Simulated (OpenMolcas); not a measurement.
CF+ (SMILES [C+]F): methods side by side

The species is CF+ (2 atoms), meant as a singlet with charge +1. SMILES: `[C+]F`. Geometry: relaxed at PBE0-D4/def2-TZVP.

```csv
atom,x (Å),y (Å),z (Å)
C,0.4923,-0.1608,0.2532
F,-0.4923,0.1608,-0.2532
```

Each level gives the HOMO–LUMO gap (eV). The values are calculated.

```json
{"level": "HF/aug-cc-pVTZ", "kind": "Hartree–Fock", "program": "OpenMolcas", "value (eV)": "19.06", "CPU time": "11 s"}
{"level": "SVWN5/aug-cc-pVTZ", "kind": "LDA", "program": "OpenMolcas", "value (eV)": "5.93", "CPU time": "18 s"}
{"level": "PBE/aug-cc-pVTZ", "kind": "GGA", "program": "OpenMolcas", "value (eV)": "6.20", "CPU time": "22 s"}
{"level": "TPSS/aug-cc-pVTZ", "kind": "meta-GGA", "program": "OpenMolcas", "value (eV)": "6.70", "CPU time": "27 s"}
{"level": "r2SCAN/aug-cc-pVTZ", "kind": "meta-GGA", "program": "OpenMolcas", "value (eV)": "7.00", "CPU time": "25 s"}
{"level": "BHLYP/aug-cc-pVTZ", "kind": "global hybrid", "program": "OpenMolcas", "value (eV)": "12.70", "CPU time": "21 s"}
{"level": "B2PLYP/aug-cc-pVTZ", "kind": "double hybrid", "program": "OpenMolcas", "value (eV)": "13.09", "CPU time": "18 s"}
```

The values span 5.93 to 19.06 eV. Orbital gaps aren't excitation energies, and those of double hybrids come from the SCF part alone; they tend to grow with the share of exact exchange. CPU times are rough (shared hosts): they show what a rung costs within a factor of a few.

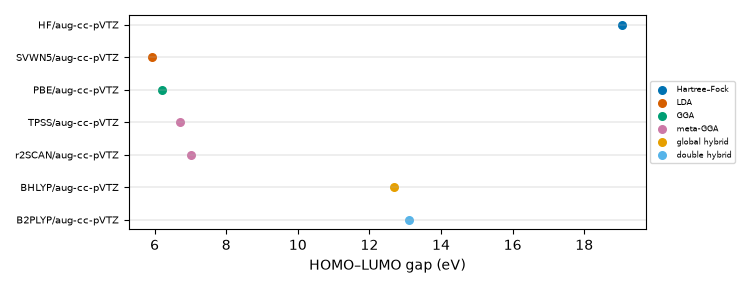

The values of the table, level by level.

Hardware for the timed runs behind this: one thread of Intel Xeon Platinum 8259CL (Skylake/Cascade Lake). The machines were shared with other jobs.
